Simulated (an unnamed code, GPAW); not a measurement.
## A 6-layer slab of Rh(111): converging a work function

Aim: the settings at which the work function of a 6-layer slab of Rh(111) stops moving.

Main program and level: GPAW 26.7.0 and the unnamed code; unnamed-code plane waves; slab in vacuum with a dipole correction, relaxation, in the first sound run; inputs show where later runs differ.

## (1) Set-up

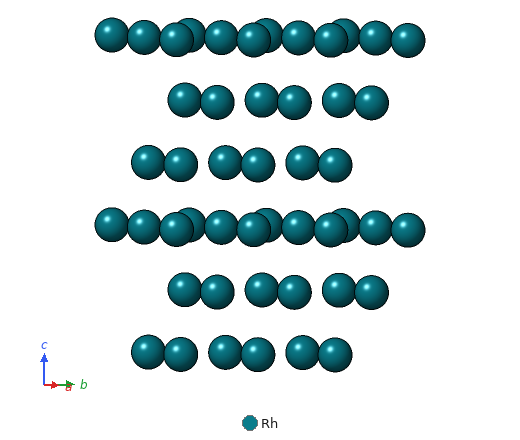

The cell as given, from the side, with the c axis up (rhodium blue). 2×3×1 cells are drawn. Some periodic images of atoms are drawn too.

The cell holds 6 atoms: 6 Rh. Cell: a = 2.687 Å, b = 2.687 Å, c = 28.970 Å, α = 90.0°, β = 90.0°, γ = 60.0°. Vacuum lies along c.

## (2) Relaxation

Forces are removed first; all later runs use this geometry. The lowest 3 atoms are held at bulk positions and keep their forces.

The input, input.yaml:

```yaml
crystal:
  lattice:
    - [2.6870057685, 0.0, 0.0]
    - [1.3435028843, 2.3270152556, 0.0]
    - [0.0, 0.0, 28.9696551146]
  atoms:
    - { symbol: Rh, position: [0.3333333333, 0.3333333333, 0.3106699049] }
    - { symbol: Rh, position: [0.6666666667, 0.6666666667, 0.386401943] }
    - { symbol: Rh, position: [0.0, 0.0, 0.462133981] }
    - { symbol: Rh, position: [0.3333333333, 0.3333333333, 0.537866019] }
    - { symbol: Rh, position: [0.6666666667, 0.6666666667, 0.613598057] }
    - { symbol: Rh, position: [0.0, 0.0, 0.6893300951] }
kpoints:
  mp_grid: { grid: [13, 13, 1] }
hamiltonian:
  xc: pbe
scf:
  occupations: { method: fermi_dirac, width: 0.1 }
efield:
  axis: 3
  dipole_correction: true
  ramp_width: 0.05
relax:
  f_tol: 0.02
  max_steps: 60
  constraints: [{ sites: [0, 1, 2] }]
output:
  write_potential: true
  write_density: true
  volumetric_format: npy
```

Started as:

```bash
dft run input.yaml --threads 4 --pin off --max-ram 8192MiB --backend cpu --events-out ev --progress --plain --runs-dir out
```

Numbers of over 12 decimals in the logs are rounded to 6 here.

Output:

```text
Engine: dft, x86_64-unknown-linux-gnu
Pseudopotentials: kind: paw
Pseudopotential: Rh, paw, valence charge 17, recommended cutoff 420 eV (normal), Rh.paw
Functional definition: PBE
  parameter kappa = 0.804
  parameter beta = 0.066725
  exchange = pbe_x(kappa = kappa, mu = beta*pi^2/3)
  correlation = pbe_c(beta = beta)
Crystal: 6 atoms, lattice volume = 181.139 Å³
Basis set: ecut = 420 eV, 3595 PW (Γ), exchange–correlation on 36×36×400 points (8 copies of the dense FFT grid, shifted against one another)
Bands: 62, of which v1, the nominal top of the filled ones, is band 51 counted from 1 (50 counted from 0)
Symmetry: 6 space group operations
k-points: 21 of 169 (time reversal used)
Non-local potential: Rh, projectors of the file, l = 0: 3, l = 1: 2, l = 2: 2, l = 3: 1
PAW form: soft (Blöchl's): semilocal exchange-correlation on the pseudo side does not see the compensation charge
PAW one-centre angular grid: Rh, 590 points (default); XC on 64 Gauss nodes
Initial density: superposition of atomic densities (neutral atoms: chi_scale 0, normalization atom), corrected by the library's trained network
Initial wavefunctions: pseudopotential atomic-orbital guess
Functional: x = pbe(κ = 0.804, μ = 0.219515), c = pbe(β = 0.066725)
SCF iter   1: F=—  HF=-38415.868308 eV  |F-HF|=—  |Δ(HF+E_count)|=         —  Δρ=5.03e-3  dr2=9.02e-2  ethr=1.77e-3  p=-0.000 e·Å  D=-7.64e-16 V/Å  ΔV_dip=0.00 eV  dr2_dipole=6.15e-8  V_vac-E_F(+/−)=5.00/5.00 eV  ⟨swp⟩=8.1  Hψ=6078  notcnv=0  defer=14
efield: sawtooth ramp at fractional position 0.9750 (placed from the atoms, in the widest stretch of the axis that holds none; the zero of the levels goes with the place), width 0.0500; the density the first Hamiltonian is built on has a dipole p = -0.000 e·Å; the dipole correction subtracts the counter field D = -7.64e-16 V/Å, which shifts the + side's vacuum level by +0.00 eV against the − side's; the planar-averaged density in the ramp window peaks in size at 4.2e-6 e/Å³
preconditioner: auto → LDOS  [metal: Δε(μ)=0.018 eV  Ē_g=6.048 eV  σ=0.100 eV  W_gap=0.04  n_scr=22 (ndim 8)  ℏωp=20.3 eV  f_vac=0.505  D(μ)=9.42/eV (n_scr^D=106)  β→1.0]
SCF iter   2: F=—  HF=-38415.865988 eV  |F-HF|=—  |Δ(HF+E_count)|=   2.32e-3  Δρ=2.45e-3  dr2=7.33e-3  ethr=8.85e-5  p=-0.000 e·Å  D=-9.59e-7 V/Å  ΔV_dip=0.00 eV  dr2_dipole=1.83e-7  V_vac-E_F(+/−)=5.15/5.15 eV  ⟨swp⟩=2.2  Hψ=1978  notcnv=0  defer=17
SCF iter   3: F=—  HF=-38415.864935 eV  |F-HF|=—  |Δ(HF+E_count)|=   1.05e-3  Δρ=1.08e-3  dr2=4.43e-3  ethr=7.19e-6  p=-0.000 e·Å  D=-3.57e-6 V/Å  ΔV_dip=0.00 eV  dr2_dipole=3.34e-9  V_vac-E_F(+/−)=5.16/5.16 eV  ⟨swp⟩=3.0  Hψ=2890  notcnv=0  defer=17
SCF iter   4: F=—  HF=-38415.864616 eV  |F-HF|=—  |Δ(HF+E_count)|=   3.20e-4  Δρ=3.20e-4  dr2=8.67e-4  ethr=4.34e-6  p=-0.000 e·Å  D=-8.25e-7 V/Å  ΔV_dip=0.00 eV  dr2_dipole=7.40e-10  V_vac-E_F(+/−)=5.16/5.16 eV  ⟨swp⟩=2.3  Hψ=1841  notcnv=0  defer=17
SCF iter   5: F=—  HF=-38415.864647 eV  |F-HF|=—  |Δ(HF+E_count)|=   3.09e-5  Δρ=2.41e-4  dr2=2.24e-4  ethr=8.50e-7  p=-0.000 e·Å  D=-6.69e-7 V/Å  ΔV_dip=0.00 eV  dr2_dipole=9.26e-10  V_vac-E_F(+/−)=5.15/5.15 eV  ⟨swp⟩=2.0  Hψ=1891  notcnv=0  defer=17
SCF iter   6: F=-38415.864605 eV  HF=-38415.864603 eV  |F-HF|=2.00e-6  |Δ(HF+E_count)|=   4.39e-5  Δρ=3.29e-5  dr2=1.15e-6  ethr=9.80e-9  p=-0.000 e·Å  D=-6.79e-8 V/Å  ΔV_dip=0.00 eV  dr2_dipole=1.98e-9  V_vac-E_F(+/−)=5.15/5.15 eV  ⟨swp⟩=11.8  Hψ=13709  notcnv=0
SCF 1 converged in 6 iterations: F = -38415.864605 eV  dr2 = 1.15e-6
  greatest PAW one-centre occupation: 1.000 electrons in one spin orbital (limit 2), on the Rh atom at site 3 (counted from 0), in its partial waves of l = 0
relax step   1: F+E_penalty+E_count = -38415.86460472 eV  Δ(F+E_penalty+E_count) = +0.000e0 eV  max|allowed force component| = 2.112e-1 eV/Å  Δτ_max = 0.0000 Å  (6 SCF iters, dr2 threshold 1.00e-5 eV, accepted)
Initial density: handed on by an earlier stage of this run
Initial wavefunctions: those handed on with the density
iter 1 solved again at ethr=3.13e-4 eV; its pass at ethr=3.10e-3 eV (dr2=3.19e-1 eV) is discarded
SCF iter   1: F=—  HF=-38415.886027 eV  |F-HF|=—  |Δ(HF+E_count)|=         —  Δρ=9.12e-3  dr2=3.54e-1  ethr=3.13e-4  p=-0.000 e·Å  D=-7.42e-7 V/Å  ΔV_dip=0.00 eV  dr2_dipole=1.11e-1  V_vac-E_F(+/−)=5.15/5.15 eV  ⟨swp⟩=1.6  Hψ=4410  notcnv=0  defer=18
efield: sawtooth ramp at fractional position 0.9750 (handed on by an earlier solve), width 0.0500; the density the first Hamiltonian is built on has a dipole p = -0.000 e·Å; the dipole correction subtracts the counter field D = -7.42e-7 V/Å, which shifts the + side's vacuum level by +0.00 eV against the − side's; the planar-averaged density in the ramp window peaks in size at 2.4e-6 e/Å³
preconditioner: auto → LDOS  [metal: Δε(μ)=0.031 eV  Ē_g=6.011 eV  σ=0.100 eV  W_gap=0.08  n_scr=22 (ndim 8)  ℏωp=20.3 eV  f_vac=0.503  D(μ)=9.33/eV (n_scr^D=106)  β→1.0]
SCF iter   2: F=—  HF=-38415.878843 eV  |F-HF|=—  |Δ(HF+E_count)|=   7.18e-3  Δρ=4.22e-3  dr2=3.94e-2  ethr=3.13e-4  p=0.001 e·Å  D=1.44e-3 V/Å  ΔV_dip=-0.04 eV  dr2_dipole=7.87e-3  V_vac-E_F(+/−)=5.10/5.15 eV  ⟨swp⟩=2.3  Hψ=2004  notcnv=0  defer=18
SCF iter   3: F=—  HF=-38415.875264 eV  |F-HF|=—  |Δ(HF+E_count)|=   3.58e-3  Δρ=2.88e-3  dr2=2.34e-2  ethr=3.86e-5  p=-0.001 e·Å  D=-1.32e-3 V/Å  ΔV_dip=0.04 eV  dr2_dipole=3.52e-3  V_vac-E_F(+/−)=5.18/5.15 eV  ⟨swp⟩=3.6  Hψ=2975  notcnv=0  defer=18
SCF iter   4: F=—  HF=-38415.871359 eV  |F-HF|=—  |Δ(HF+E_count)|=   3.90e-3  Δρ=3.58e-4  dr2=7.49e-4  ethr=2.29e-5  p=0.000 e·Å  D=2.09e-5 V/Å  ΔV_dip=-0.00 eV  dr2_dipole=2.37e-5  V_vac-E_F(+/−)=5.14/5.14 eV  ⟨swp⟩=2.3  Hψ=2160  notcnv=0  defer=18
SCF iter   5: F=—  HF=-38415.871264 eV  |F-HF|=—  |Δ(HF+E_count)|=   9.55e-5  Δρ=1.77e-4  dr2=1.35e-4  ethr=7.34e-7  p=0.000 e·Å  D=1.56e-5 V/Å  ΔV_dip=-0.00 eV  dr2_dipole=1.03e-5  V_vac-E_F(+/−)=5.14/5.14 eV  ⟨swp⟩=2.6  Hψ=2189  notcnv=0  defer=19
SCF iter   6: F=—  HF=-38415.871272 eV  |F-HF|=—  |Δ(HF+E_count)|=   8.67e-6  Δρ=6.11e-5  dr2=1.62e-5  ethr=1.32e-7  p=-0.000 e·Å  D=-2.85e-6 V/Å  ΔV_dip=0.00 eV  dr2_dipole=8.15e-8  V_vac-E_F(+/−)=5.14/5.14 eV  ⟨swp⟩=1.6  Hψ=1556  notcnv=0  defer=19
SCF iter   7: F=-38415.871273 eV  HF=-38415.871275 eV  |F-HF|=1.45e-6  |Δ(HF+E_count)|=   2.31e-6  Δρ=2.00e-5  dr2=1.73e-6  ethr=2.73e-9  p=-0.000 e·Å  D=-7.61e-7 V/Å  ΔV_dip=0.00 eV  dr2_dipole=4.19e-7  V_vac-E_F(+/−)=5.14/5.14 eV  ⟨swp⟩=12.5  Hψ=11731  notcnv=0
SCF 2 converged in 7 iterations: F = -38415.871273 eV  dr2 = 1.73e-6
  greatest PAW one-centre occupation: 1.000 electrons in one spin orbital (limit 2), on the Rh atom at site 1 (counted from 0), in its partial waves of l = 0
relax step   2: F+E_penalty+E_count = -38415.87127315 eV  Δ(F+E_penalty+E_count) = -6.668e-3 eV  max|allowed force component| = 1.113e-1 eV/Å  Δτ_max = 0.0873 Å  (7 SCF iters, dr2 threshold 2.79e-6 eV, accepted)
SCF iter   1: F=—  HF=-38415.875222 eV  |F-HF|=—  |Δ(HF+E_count)|=         —  Δρ=3.35e-3  dr2=7.70e-2  ethr=4.32e-4  p=0.000 e·Å  D=1.00e-7 V/Å  ΔV_dip=-0.00 eV  dr2_dipole=3.41e-2  V_vac-E_F(+/−)=5.14/5.14 eV  ⟨swp⟩=3.6  Hψ=2526  notcnv=0  defer=18
efield: sawtooth ramp at fractional position 0.9750 (handed on by an earlier solve), width 0.0500; the density the first Hamiltonian is built on has a dipole p = 0.000 e·Å; the dipole correction subtracts the counter field D = 1.00e-7 V/Å, which shifts the + side's vacuum level by -0.00 eV against the − side's; the planar-averaged density in the ramp window peaks in size at 1.9e-6 e/Å³
preconditioner: auto → LDOS  [metal: Δε(μ)=0.002 eV  Ē_g=6.020 eV  σ=0.100 eV  W_gap=0.01  n_scr=22 (ndim 8)  ℏωp=20.3 eV  f_vac=0.504  D(μ)=9.48/eV (n_scr^D=106)  β→1.0]
SCF iter   2: F=—  HF=-38415.874244 eV  |F-HF|=—  |Δ(HF+E_count)|=   9.78e-4  Δρ=1.47e-3  dr2=4.36e-3  ethr=7.55e-5  p=-0.000 e·Å  D=-2.34e-4 V/Å  ΔV_dip=0.01 eV  dr2_dipole=7.00e-4  V_vac-E_F(+/−)=5.15/5.15 eV  ⟨swp⟩=1.9  Hψ=1716  notcnv=0  defer=18
SCF iter   3: F=—  HF=-38415.873626 eV  |F-HF|=—  |Δ(HF+E_count)|=   6.18e-4  Δρ=9.89e-4  dr2=2.31e-3  ethr=4.28e-6  p=0.001 e·Å  D=5.95e-4 V/Å  ΔV_dip=-0.02 eV  dr2_dipole=2.57e-4  V_vac-E_F(+/−)=5.13/5.15 eV  ⟨swp⟩=3.1  Hψ=2833  notcnv=0  defer=18
SCF iter   4: F=—  HF=-38415.873212 eV  |F-HF|=—  |Δ(HF+E_count)|=   4.14e-4  Δρ=1.24e-4  dr2=8.55e-5  ethr=2.26e-6  p=0.000 e·Å  D=6.25e-5 V/Å  ΔV_dip=-0.00 eV  dr2_dipole=7.06e-7  V_vac-E_F(+/−)=5.14/5.15 eV  ⟨swp⟩=2.2  Hψ=2040  notcnv=0  defer=18
SCF iter   5: F=—  HF=-38415.873186 eV  |F-HF|=—  |Δ(HF+E_count)|=   2.57e-5  Δρ=5.85e-5  dr2=1.45e-5  ethr=8.38e-8  p=0.000 e·Å  D=5.98e-5 V/Å  ΔV_dip=-0.00 eV  dr2_dipole=3.51e-7  V_vac-E_F(+/−)=5.14/5.15 eV  ⟨swp⟩=2.8  Hψ=2307  notcnv=0  defer=18
SCF iter   6: F=—  HF=-38415.873188 eV  |F-HF|=—  |Δ(HF+E_count)|=   2.35e-6  Δρ=2.49e-5  dr2=3.18e-6  ethr=1.42e-8  p=0.000 e·Å  D=4.68e-5 V/Å  ΔV_dip=-0.00 eV  dr2_dipole=2.69e-7  V_vac-E_F(+/−)=5.14/5.15 eV  ⟨swp⟩=1.3  Hψ=1355  notcnv=0  defer=18
SCF iter   7: F=-38415.873189 eV  HF=-38415.873189 eV  |F-HF|=1.90e-8  |Δ(HF+E_count)|=   6.90e-7  Δρ=7.25e-6  dr2=1.81e-7  ethr=7.59e-10  p=0.000 e·Å  D=3.11e-5 V/Å  ΔV_dip=-0.00 eV  dr2_dipole=5.82e-9  V_vac-E_F(+/−)=5.15/5.15 eV  ⟨swp⟩=12.0  Hψ=11003  notcnv=0
SCF 3 converged in 7 iterations: F = -38415.873189 eV  dr2 = 1.81e-7
  greatest PAW one-centre occupation: 1.000 electrons in one spin orbital (limit 2), on the Rh atom at site 2 (counted from 0), in its partial waves of l = 0
relax step   3: F+E_penalty+E_count = -38415.87318901 eV  Δ(F+E_penalty+E_count) = -1.916e-3 eV  max|allowed force component| = 8.678e-3 eV/Å  Δτ_max = 0.0308 Å  (7 SCF iters, dr2 threshold 7.75e-7 eV, accepted)
iter 1 solved again at ethr=1.78e-10 eV; its pass at ethr=3.10e-3 eV (dr2=1.81e-7 eV) is discarded
SCF iter   1: F=—  HF=-38415.873211 eV  |F-HF|=—  |Δ(HF+E_count)|=         —  Δρ=7.25e-6  dr2=1.82e-7  ethr=1.78e-10  p=0.000 e·Å  D=3.11e-5 V/Å  ΔV_dip=-0.00 eV  dr2_dipole=7.10e-9  V_vac-E_F(+/−)=5.15/5.15 eV  ⟨swp⟩=1.0  Hψ=3194  notcnv=0  defer=18
efield: sawtooth ramp at fractional position 0.9750 (handed on by an earlier solve), width 0.0500; the density the first Hamiltonian is built on has a dipole p = 0.000 e·Å; the dipole correction subtracts the counter field D = 3.11e-5 V/Å, which shifts the + side's vacuum level by -0.00 eV against the − side's; the planar-averaged density in the ramp window peaks in size at 1.2e-6 e/Å³
preconditioner: auto → LDOS  [metal: Δε(μ)=0.030 eV  Ē_g=6.027 eV  σ=0.100 eV  W_gap=0.08  n_scr=22 (ndim 8)  ℏωp=20.3 eV  f_vac=0.504  D(μ)=9.44/eV (n_scr^D=106)  β→1.0]
SCF iter   2: F=—  HF=-38415.873189 eV  |F-HF|=—  |Δ(HF+E_count)|=   2.22e-5  Δρ=8.77e-6  dr2=3.42e-7  ethr=1.78e-10  p=0.000 e·Å  D=2.74e-5 V/Å  ΔV_dip=-0.00 eV  dr2_dipole=6.71e-11  V_vac-E_F(+/−)=5.15/5.15 eV  ⟨swp⟩=2.7  Hψ=2596  notcnv=0  defer=18
SCF iter   3: F=-38415.873189 eV  HF=-38415.873189 eV  |F-HF|=6.14e-9  |Δ(HF+E_count)|=   5.64e-8  Δρ=1.68e-6  dr2=1.26e-8  ethr=9.80e-11  p=0.000 e·Å  D=2.95e-5 V/Å  ΔV_dip=-0.00 eV  dr2_dipole=1.45e-10  V_vac-E_F(+/−)=5.15/5.15 eV  ⟨swp⟩=9.1  Hψ=10671  notcnv=0
SCF 4 converged in 3 iterations: F = -38415.873189 eV  dr2 = 1.26e-8
relax step   4: F+E_penalty+E_count = -38415.87318914 eV  Δ(F+E_penalty+E_count) = -1.283e-7 eV  max|allowed force component| = 8.694e-3 eV/Å  Δτ_max = 0.0000 Å  (3 SCF iters, accepted)
NSCF: frozen V_eff on 21 k-points
the band table was solved once a step of the walk had ended and its energy, with any forces and stress, was formed, with the checks that follow a solve (6732 applications of the Hamiltonian). They found nothing against the state; the energy, forces and stress were not computed again (output.eigenvalues in the input reference)
WARN: The output density's exchange-correlation potential varies sharply where the density is thin. Do not read a vacuum level from v_tot or v_xc, or from such a field of the output density. On a cell that repeats whose density bears no net charge and no dipole along the vacuum's axis use v_es (v_loc + v_h of the components); under efield.dipole_correction with no amplitude use v_es + v_field, which holds any externa [...]
SCF converged after 3 iterations
Free energy (F): -38415.873189 eV
Harris-Foulkes:  -38415.873189 eV  (|F-HF|=6.14e-9)
Internal energy: -38415.560813 eV  (E = F + TS)
E sigma→0 (E₀):  -38415.717001 eV
Entropy (-TS):   -0.312376 eV (-52.063 meV/atom)
Fermi energy:    7.400859 eV
Dipole field:    D = 0.000046 V/Å  (p = 0.000047 e·Å, saw-weighted, corrected)
Work function:   Φ+ = 5.1451 eV   Φ− = 5.1464 eV
Levels:          The Fermi level and band energies are counted from a zero that moves with the ramp; work functions are not
--- Per-component energies (eV) ---
  E_band       = -2021.244732
  E_kinetic    = 3436.632500
  E_local      = -227285.415357  (includes V_loc(G=0)·N_el)
  E_nonlocal   = 2130.467174
  E_hartree    = 111496.419982
  E_xc         = -1328.771370
  E_vxc        = -1667.740833  (∫ρ·V_xc dr)
  E_paw        = -21522.393534  (= ΣΔE_a)
  E_vpaw       = -1628.023764  (= ΣTr[D̂ρ^β])
  E_aug_tail   = 0.005106  (compensation charges beyond the density's cutoff)
  E_efield     = 0.000000  (sawtooth field / dipole correction)
  E_vefield    = -0.000114  (∫n·V_field dr)
  E_ewald      = 94657.494686
  E_smearing   = -0.312376  (= −TS)
  E_closure    = 0.000000  (closes the sum)
  Σ components = -38415.873189   (vs F -38415.873189, Δ=0.00e0)
--- Forces (eV/Å), atoms counted from 1 ---
  atom   1  Rh    -0.00000000     0.00000000     0.07986309
  atom   2  Rh     0.00000000    -0.00000000    -0.16152147
  atom   3  Rh     0.00000000     0.00000000     0.07452352
  atom   4  Rh     0.00000000    -0.00000000     0.00869362
  atom   5  Rh    -0.00000000     0.00000000    -0.00264200
  atom   6  Rh     0.00000000    -0.00000000     0.00110009
  max |Σ_I F_I| component: 1.69e-5 eV/Å
--- Band table (eV; the first three rows and the last of 21) ---
  k-point 0: bands = [... 47 lower, 6.3934, 6.3934, 6.4172, 6.4172, 6.6916, 6.6916, 7.1618, 7.1618, ... 7 higher]
  k-point 1: bands = [... 47 lower, 6.1800, 6.1866, 6.4388, 6.4557, 6.7235, 6.7437, 6.8965, 7.1235, ... 7 higher]
  k-point 2: bands = [... 47 lower, 5.8265, 6.0010, 6.0296, 6.2629, 6.4107, 6.7096, 6.7618, 7.1754, ... 7 higher]
  k-point 20: bands = [... 47 lower, 6.4329, 7.1649, 7.3644, 7.6224, 7.7031, 7.7132, 7.9015, 13.0731, ... 7 higher]
--- Relaxed structure (4 steps of the walk, 4 accepted, 0 SCFs on fresh bases) ---
  F+E_penalty+E_count = -38415.87318914 eV   max|allowed force component| = 8.694e-3 eV/Å
  atoms:
    - { symbol: Rh, position: [0.333333, 0.333333, 0.3106699049] }
    - { symbol: Rh, position: [0.666667, 0.666667, 0.386401943] }
    - { symbol: Rh, position: [0.0, 0.0, 0.462133981] }
    - { symbol: Rh, position: [0.333333, 0.333333, 0.539357] }
    - { symbol: Rh, position: [0.666667, 0.666667, 0.615547] }
    - { symbol: Rh, position: [0, 0, 0.690855] }
```

It took 18 s on 4 threads of Intel Xeon Platinum 8488C (Sapphire Rapids), shared host; peak memory 0.66 GiB; 67 s of CPU time.

The steps of the relaxation:

```
step  energy less that of the first step (eV)  largest force component (eV/Å)
   1                                   0.0000                          0.2112
   2                                  -0.0067                          0.1113
   3                                  -0.0086                          0.0087
   4                                  -0.0086                          0.0087
```

The run keeps the 6 symmetry operations that it works with, so distortions that break them were not tested.

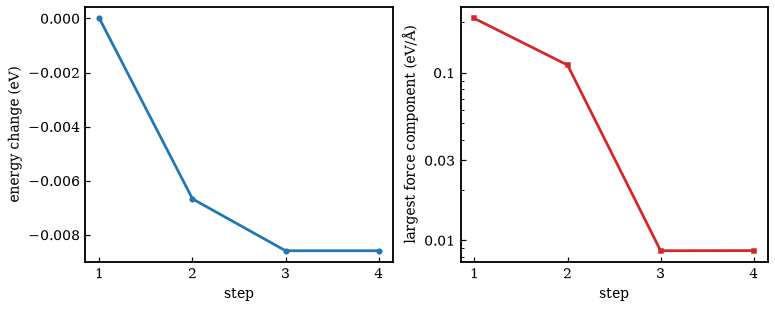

Energy and largest force along the relaxation.

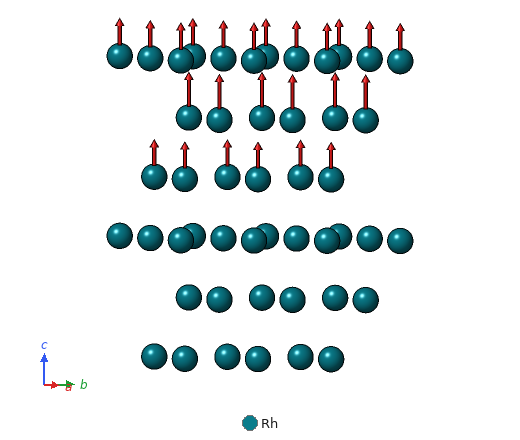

Displacements in the relaxation, exaggerated; the longest in the cell stands for 0.06 Å. 2×3×1 cells are drawn. Some periodic images of atoms are drawn too.

The atoms that moved most (Å):

```
atom     dx     dy     dz  length
 Rh5  0.000  0.000  0.056   0.056
 Rh6  0.000  0.000  0.044   0.044
 Rh4  0.000  0.000  0.043   0.043
```

The relaxed structure:

```xyz
6
Lattice="2.6870 0.0000 0.0000 1.3435 2.3270 0.0000 0.0000 0.0000 28.9697" Properties=species:S:1:pos:R:3
Rh    1.3435    0.7757    9.0000
Rh    2.6870    1.5513   11.1939
Rh    0.0000    0.0000   13.3879
Rh    1.3435    0.7757   15.6250
Rh    2.6870    1.5513   17.8322
Rh    0.0000    0.0000   20.0138
```

This step gave:

- free energy: -38415.8732 eV
- smearing term TS: 0.3124 eV
- symmetry operations: 6
- upper work function: 5.145 eV
- lower work function: 5.146 eV
- dipole along the normal: 4.65e-5 e·Å
- dipole field: 4.65e-5 V/Å
- vacuum level above: 12.55 eV
- vacuum level below: 12.55 eV

The electrostatic potential energy of an electron (with the applied field's), less the Fermi level, planar mean oscillates, so the rows of the table below give means over windows of 2.17 Å about each position, cut where the curve ends. Its maxima inside the range that stand out by 2 % of the span (Å: eV): 10.1: -0.686, 12.3: -0.825, 14.5: -0.452, 16.7: -0.849, 19.0: -0.790. Its minima: 9.0: -26.1, 11.2: -26.3, 13.3: -26.1, 15.6: -26.3, 17.8: -26.4, 20.0: -26.1.

Table of electrostatic potential energy of an electron (with the applied field's), less the Fermi level, planar mean by z; means over each step:

```
z (Å)  electrostatic potential energy of an electron (with the applied field's), less the Fermi level, planar mean (eV)
 1.08                                                                                                              5.15
 3.25                                                                                                              5.15
 5.42                                                                                                              5.13
 7.59                                                                                                           -0.0306
 9.77                                                                                                             -12.9
11.93                                                                                                             -13.2
14.11                                                                                                             -12.7
16.27                                                                                                             -13.1
18.45                                                                                                             -13.2
20.62                                                                                                             -10.3
22.79                                                                                                              5.02
24.95                                                                                                              5.14
27.12                                                                                                              5.15
```

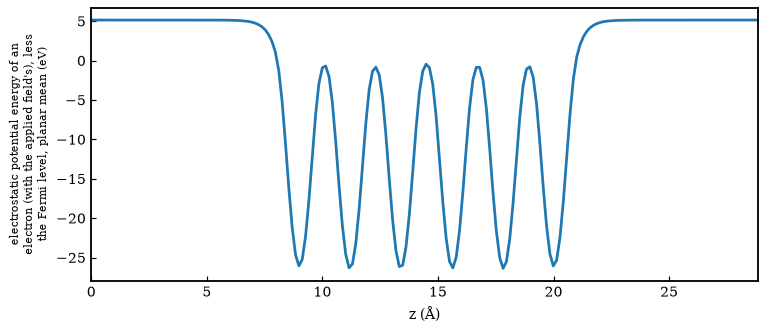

Electrostatic potential energy of an electron (with the applied field's), less the Fermi level, planar mean, plotted against z.

The valence density, planar mean oscillates, so the rows of the table below give means over windows of 2.17 Å about each position, cut where the curve ends. Its maxima inside the range that stand out by 2 % of the span (Å: e/Å³): 9.0: 2.50, 11.2: 2.51, 13.3: 2.49, 15.6: 2.51, 17.8: 2.52, 20.0: 2.50. Its minima: 10.1: 0.328, 12.3: 0.326, 14.5: 0.305, 16.7: 0.325, 19.0: 0.337.

Valence density, planar mean against z; means over each step:

```
z (Å)  valence density, planar mean (e/Å³)
 3.25                                    0
 5.42                               5.8e-4
 7.59                                0.293
 9.77                                 1.23
11.93                                 1.23
14.11                                 1.20
16.27                                 1.23
18.45                                 1.25
20.62                                 1.07
22.79                              0.00491
24.95                               1.6e-5
```

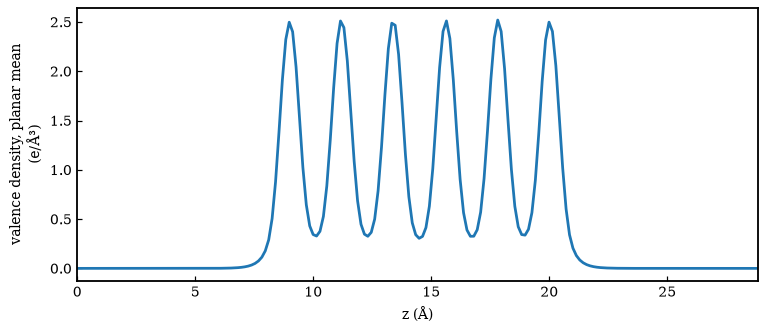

Valence density, planar mean against z.

The relaxation lowered the energy of the cell by 0.00858 eV.

(Part 1 of 3 ends here.)

[Logs are printed without paths, hosts, clocks, repeated set-up lines and the standing remarks that a program may print on its own settings, such as how far it seeks lower states.]

[Hosts, paths, dates, database ids (printed as entryN), source tags and the programs' standing remarks are cut or masked in the printed files.]
